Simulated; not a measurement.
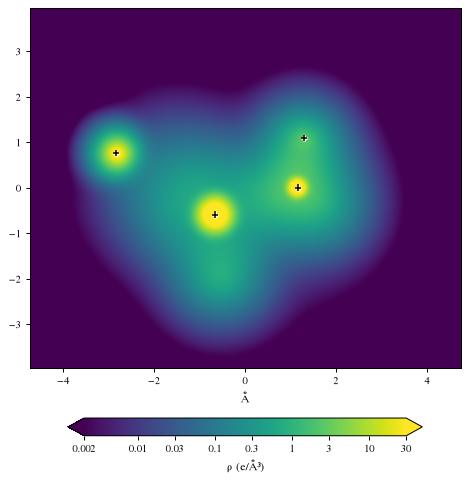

The electron density on a plane through atoms (crosses mark nuclei in the plane).

These are results of isolated molecule in a Gaussian basis; Kohn-Sham density functional theory, functional PBE0, not measurements.

Candidates:
A. C2H8MgSi
B. CH6LiSi2 (charge +1)
C. CuFOTe

> Which candidate gave the map?

Candidate B: CH6LiSi2 on the plane of atoms C1, Si3 and Li2, which holds C, Li, Si and H. Li–Si (2.55 Å): the density is about 0.31 e/Å³ at the midpoint. C–H (1.09 Å): ρ is about 2 e/Å³ halfway.

Run times: 3 timed runs behind this (inputs of 4 to 12 atoms) took 6 to 21 s of wall time each, on 2 threads of Arm Neoverse V1. The hosts were shared, and the program was a development build.
